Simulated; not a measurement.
# Layer-resolved density of states of Al(310)

The density of states of Al(310), projected onto the atoms of each layer (PBE, 16 × 10 k-points in the plane). Symbols along the top name the layers, the dashed line is the Fermi level. The brightest or darkest 1 % of values share one colour.

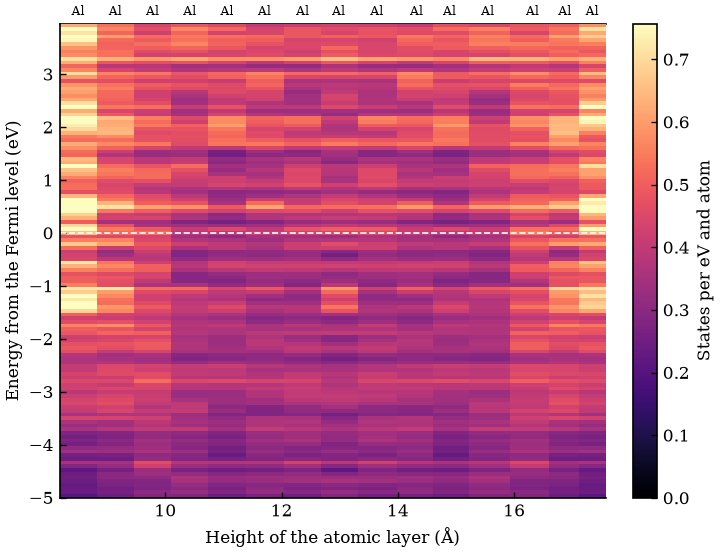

Within 1 eV of the Fermi level the lowest layer holds 0.60 states per eV and atom, the topmost 0.57 and the middle one 0.39. Near the lower face the layers keep the bulk's spacing, near the upper one they are relaxed.

Unless a measurement is named, the values are calculated.

Run time: 4.9 min on 2 threads of Arm Neoverse N1, shared host (SCF and DOS, PBE, Al, 15 atoms, k-mesh 16×10×1, cutoff 420 eV).
